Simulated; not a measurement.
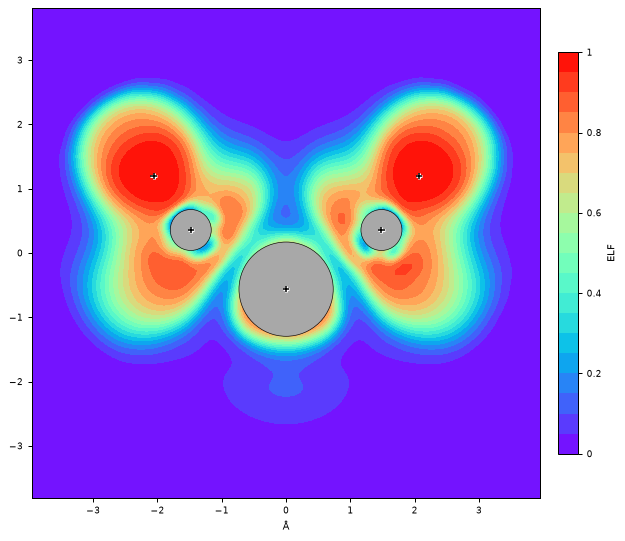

The ELF on a plane through atoms (crosses mark nuclei in the plane; grey discs cover the cores).

The calculation used RKS PBE0-D4/def2-TZVP.

Candidates:
A. BCl2H3Si
B. C3H4Be
C. H6MoN4

**Which system is this?**

Candidate C: H6MoN4 on the plane of atoms N2, Mo1 and N4, which holds Mo, N and H. Mo–N (1.74 Å): the ELF peaks at about 0.75 in the valence shell of N, 0.6 Å from its nucleus, and drops to about 0.30 between the two atoms. N–H (1.02 Å): the ELF climbs to about 1 towards the hydrogen, as it does in any bond to H: a covalent bond by its length.

Time and hardware: 3 timed runs behind this (PBE0-D4/def2-TZVP single point) took 0.85 to 2.4 s of wall time each, on 4 threads of Arm Neoverse V1 or Arm Neoverse V2. Shared hosts; development build.
